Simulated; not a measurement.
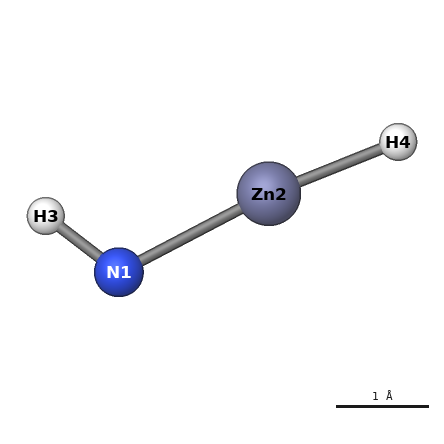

State: neutral, doublet. The computed structure is the end point of a PBE0-D4/def2-TZVP optimisation. No frequency run is at hand to confirm it as a minimum.

What are the angles Zn2–N1–H3, N1–Zn2–H4?

```
    angle  degrees
Zn2–N1–H3    114.2
N1–Zn2–H4    174.1
```

Run time: the PBE0-D4/def2-TZVP relaxation behind this (4 atoms in its input) took 26 s of wall time on 2 threads of Arm Neoverse V1. The host was shared, and the program was a development build.
